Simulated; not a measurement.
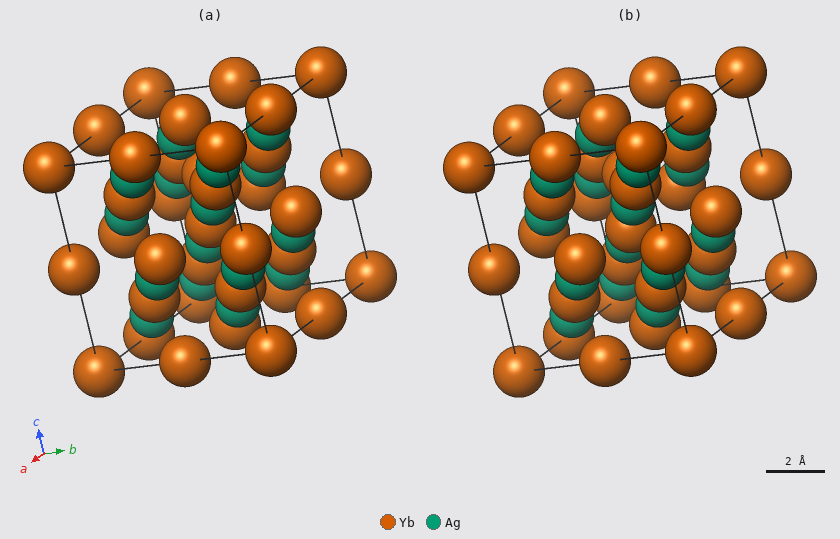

The structure of a defect cell of composition Yb$_{17}$Ag$_{16}$ before (left) and after (right) a relaxation, at one scale.

The picture is a spheres-only view of the cell of the calculation, reduced to other axes (origin shifted), seen slightly off an axis. Lengths and directions refer to the drawn axes.

Atoms near the defect were shaken at random by about 0.05 Å in each direction, so part of the fall in energy undoes that.

These are results of DFT PBEsol, scalar-relativistic, plane waves, PAW, not measurements.

The input:
```yaml
crystal:
  lattice:
    - [7.1653064288, 7.1653064288, 0.0]
    - [7.1653064288, 0.0, -7.1653064288]
    - [0.0, 7.1653064288, -7.1653064288]
  atoms:
    - { symbol: Yb, position: [0.0046608427, -0.0044829363, -0.0022970141] }
    - { symbol: Yb, position: [0.0, 0.0, 0.5] }
    - { symbol: Yb, position: [0.0, 0.5, 0.0] }
    - { symbol: Yb, position: [0.0, 0.5, 0.5] }
    - { symbol: Yb, position: [0.25, 0.25, 0.25] }
    - { symbol: Yb, position: [0.5, 0.0, 0.0] }
    - { symbol: Yb, position: [0.25, 0.25, 0.75] }
    - { symbol: Yb, position: [0.5, 0.0, 0.5] }
    - { symbol: Yb, position: [0.25, 0.75, 0.25] }
    - { symbol: Yb, position: [0.5, 0.5, 0.0] }
    - { symbol: Yb, position: [0.2530307106, 0.7479382886, 0.7489401921] }
    - { symbol: Yb, position: [0.5, 0.5, 0.5] }
    - { symbol: Yb, position: [0.75, 0.25, 0.25] }
    - { symbol: Yb, position: [0.75, 0.25, 0.75] }
    - { symbol: Yb, position: [0.75, 0.75, 0.25] }
    - { symbol: Yb, position: [0.75, 0.75, 0.75] }
    - { symbol: Ag, position: [0.3763310665, 0.8774287431, 0.878605725] }
    - { symbol: Ag, position: [0.375, 0.875, 0.375] }
    - { symbol: Ag, position: [0.375, 0.375, 0.875] }
    - { symbol: Ag, position: [0.375, 0.375, 0.375] }
    - { symbol: Ag, position: [0.625, 0.125, 0.125] }
    - { symbol: Ag, position: [0.875, 0.875, 0.875] }
    - { symbol: Ag, position: [0.625, 0.125, 0.625] }
    - { symbol: Ag, position: [0.875, 0.875, 0.375] }
    - { symbol: Ag, position: [0.625, 0.625, 0.125] }
    - { symbol: Ag, position: [0.875, 0.375, 0.875] }
    - { symbol: Ag, position: [0.625, 0.625, 0.625] }
    - { symbol: Ag, position: [0.875, 0.375, 0.375] }
    - { symbol: Ag, position: [0.125, 0.125, 0.125] }
    - { symbol: Ag, position: [0.125, 0.125, 0.625] }
    - { symbol: Ag, position: [0.1108740883, 0.6263915262, 0.1344775189] }
    - { symbol: Ag, position: [0.125, 0.625, 0.625] }
    - { symbol: Yb, position: [0.1852206738, 0.8101348664, 0.929804632], spin: 1.0 }
basis:
  ecutwfc: 420
  xc_grid: 2
kpoints:
  mp_grid: { grid: [3, 3, 3], shift: [0.0, 0.0, 0.0] }
hamiltonian:
  xc: pbesol
scf:
  occupations: { method: gaussian, width: 0.05 }
  lower_state_search: "off"
output:
  forces: true
  stress: false
  eigenvalues: true
  populations: true
  write_density: true
  write_potential: true
  elf: true
  volumetric_format: npy
magnetization:
  spin_polarized: true
relax:
  adjacent_minimum: "off"
  f_tol: 0.03
  max_steps: 40
checkpoint:
  read: start.run
  write: ck
  compress: false
  write_wavefunctions: false
  write_every: 100000
```

Launched with:
```bash
dft run input.yaml --threads 8 --pin off --max-ram 14336MiB --backend cpu --events-out ev --progress --plain --runs-dir out
```

### Describe what moved and what it gained.

The run was cut off at its time limit before the relaxation converged, so the last structure is only a point on the way. The energy falls by 5.812 eV per cell of the calculation in 1 geometry step. The largest force component goes from 15 to 5.9 eV/Å. The atom that moves furthest is Yb11 (0.20 Å along [3 1 −3]). By element the largest moves are Yb 0.20 Å, Ag 0.14 Å. The cell stays as it was. Among the contacts that change: Yb1–Yb11 3.556 → 3.891 Å, Yb11–Ag31 3.192 → 3.462 Å, Yb11–Ag17 3.165 → 3.421 Å, Ag17–Ag31 3.702 → 3.943 Å. The program noted that the starting moments weren't kept.

Limits of the set-up: 4f states are treated without a Hubbard U.

Timing: the PBEsol relaxation behind this (33 atoms in its input) was stopped at its time limit after 33 min of wall time on 8 threads of Intel Xeon Platinum 8488C (Sapphire Rapids), with a peak memory of 9.7 GiB. The host was shared with other jobs. The program was a development build.
